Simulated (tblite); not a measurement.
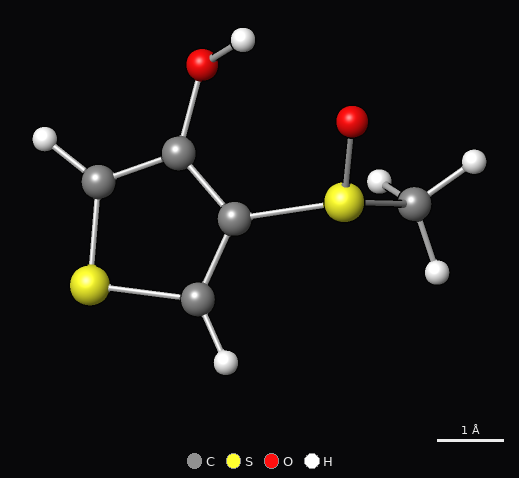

Starting structure of C5H6O2S2. Style: ball-and-stick. Shown face on.

Theory: GFN2-xTB geometry optimisation, gas phase (tblite).

```xyz
15

C    -2.3818   -0.0946   -0.3989
S    -1.2289    0.5148    0.7987
O    -1.2593   -0.1977    2.1424
C     0.4115    0.5187    0.1051
C     0.9255    1.5952   -0.5503
S     2.5542    1.1596   -1.0711
C     2.4736   -0.3004   -0.4248
C     1.2831   -0.5276    0.1863
O     0.9705   -1.7441    0.8196
H    -3.2675   -0.6255    0.0600
H    -2.7771    0.7567   -1.0173
H    -1.8829   -0.8082   -1.0956
H     0.4750    2.5608   -0.7597
H     3.3020   -1.0234   -0.4739
H     0.3977   -1.7763    1.6577
```

Predict the outcome.

Answer. Over 76 geometry steps the energy falls by 34.3 kcal/mol. The atom that moves furthest after the best rigid fit is H11 (0.64 Å). By element the largest moves are H 0.64 Å, O 0.44 Å, S 0.27 Å, C 0.17 Å. Among the contacts that change: S6–C7 1.599 → 1.720 Å, C1–S2 1.771 → 1.848 Å, C4–C8 1.364 → 1.429 Å, C8–O9 1.407 → 1.342 Å. Among the angles between lasting bonds that change: C1–S2–C4 109.7° → 94.3°, C8–O9–H15 121.6° → 107.8°, C1–S2–O3 115.0° → 105.1°. Among other motions, torsion angles change about C1–S2 by about 35°, C8–O9 by about 25°.

The structure at the end:

```xyz
15

C    -2.2123   -0.0656   -0.4012
S    -1.2603    0.5478    1.0597
O    -1.1862   -0.6045    1.9811
C     0.3304    0.5337    0.1996
C     0.7997    1.5601   -0.5569
S     2.3412    1.2111   -1.2218
C     2.3702   -0.3291   -0.4576
C     1.2412   -0.5650    0.2731
O     1.0191   -1.6981    0.9578
H    -3.2399   -0.2169   -0.0870
H    -2.1606    0.6882   -1.1778
H    -1.7865   -1.0031   -0.7424
H     0.3243    2.4980   -0.7621
H     3.2104   -0.9796   -0.5827
H     0.2051   -1.5690    1.4964
```

After the run, drawn alike:

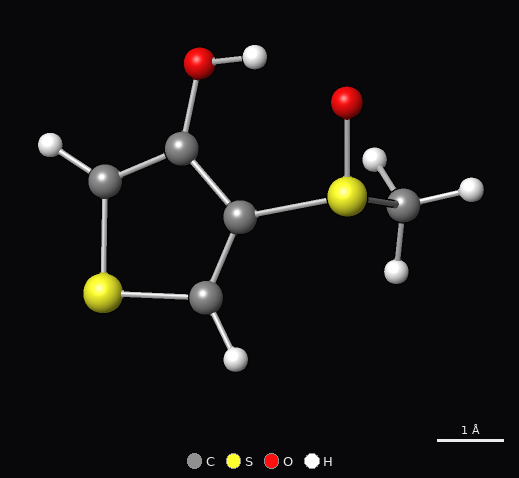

Cost: the GFN2-xTB geometry optimisation behind this (15 atoms in its input) took 0.39 s on one thread of AMD EPYC 9R45, with a peak memory of 0.18 GiB. The host was shared with other jobs.
